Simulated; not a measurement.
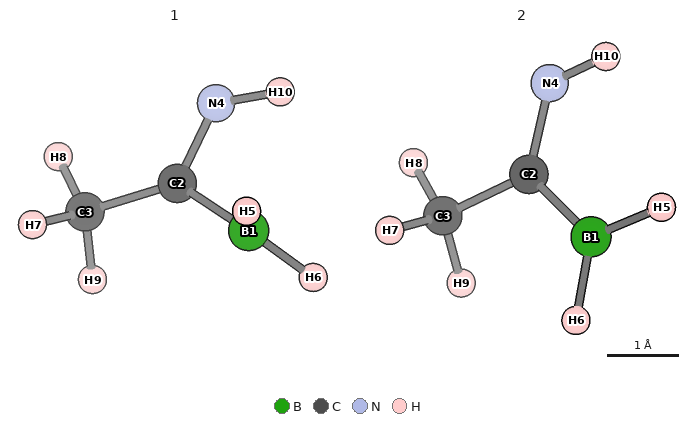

Two geometries of C$_{2}$H$_{6}$BN (coarse preliminary run), drawn at one scale. One is the start of a relaxation, the other its converged end. The picture is a ball-and-stick view, seen at a tilt.

Theory: RKS PBE-D4/def2-SVP. Settings: force threshold 0.03 eV/Å; at most 200 steps.

Q: Which of the two is the end point?

A: Structure 1 is the relaxed one. The start comes from a force field. After 18 accepted moves (22 points after the start) the energy has fallen by 12.0 kcal/mol. The largest force component goes from 3.5 to 0.028 eV/Å. The line search rejected the trial steps at points 2, 10, 19, 20 of the run, counted from 0. H6 moves most after the best rigid fit: 1.45 Å. Largest moves by element: H 1.45 Å, N 0.37 Å, C 0.17 Å, B 0.13 Å. Near-neighbour distances that change, for instance: C3–H8 1.165 → 1.108 Å, C3–H9 1.162 → 1.110 Å, C2–N4 1.343 → 1.296 Å, C3–H7 1.064 → 1.110 Å. Bond angles that change, for instance: B1–C2–N4 121.5° → 104.0°, B1–C2–C3 118.7° → 134.7°, H5–B1–H6 113.9° → 120.3°. Among other motions, groups turn about B1–C2 by about 85°.

The run behind this (10 atoms in its input) took 34 s of wall time on 2 threads of Arm Neoverse V1. Launch command: `dft run in.yaml --threads 2 --pin off --events-out ev --progress --plain --max-ram 4352MiB`. The host was shared, so the time is rough. The program was a development build.
